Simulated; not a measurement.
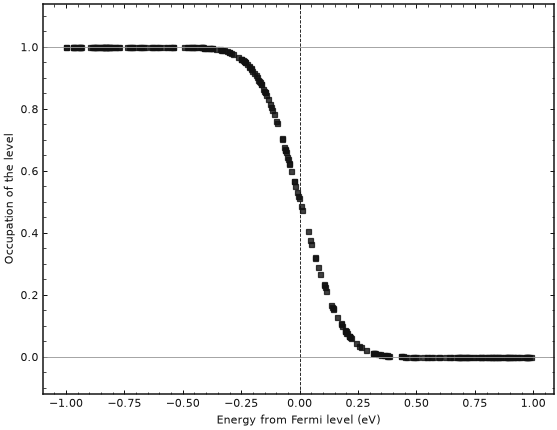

Occupations of the one-electron levels of the k mesh against their energy, from a run on ReP, space group P6_3/mmc, 4 atoms in the cell, with the program.

Name the smearing function and its width.

Gaussian smearing with a width of 0.2 eV. The occupations stay between 0 and 1 and die off fast, as an error function; the slope at the Fermi level is 1/(√π × width).

Is that width safe?

It is wide: energies, forces and moments pick up smearing errors, and small gaps get partly filled, so it should be reduced or extrapolated to zero width.

Run time: the run behind this (4 atoms in its input) took 7.5 s on 2 threads of Arm Neoverse V2, with a peak memory of 0.54 GiB. The host was shared with other jobs. The program was a development build.
